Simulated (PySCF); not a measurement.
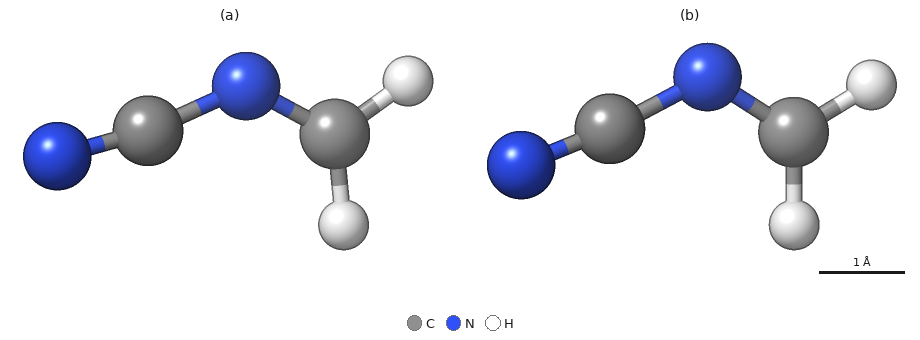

The structure of C2H2N2 before (left) and after (right) a relaxation, at one scale.

A ball-and-stick model, seen at a tilt.

The start comes from GFN2-xTB.

The calculation used PBE0-D3(BJ)/def2-SVP geometry optimisation, gas phase in PySCF 2.14.0, density-fitted response routines. 

Question: Summarise the run.

Answer: After 5 geometry steps the energy has fallen by 0.069 eV. The largest force component goes from 1.6 to 0.007 eV/Å. An N atom moves most after the best rigid fit: 0.12 Å. By element the largest moves are N 0.12 Å, H 0.12 Å, C 0.03 Å. Among the contacts that change: C–N 1.305 → 1.333 Å, C–N 1.257 → 1.273 Å, C–H 1.082 → 1.097 Å, C–N 1.151 → 1.163 Å. Among the angles between lasting bonds that change: C–N–C 129.0° → 121.5°, N–C–N 171.1° → 174.3°. The run took of the order of 6 core-seconds on a shared host.
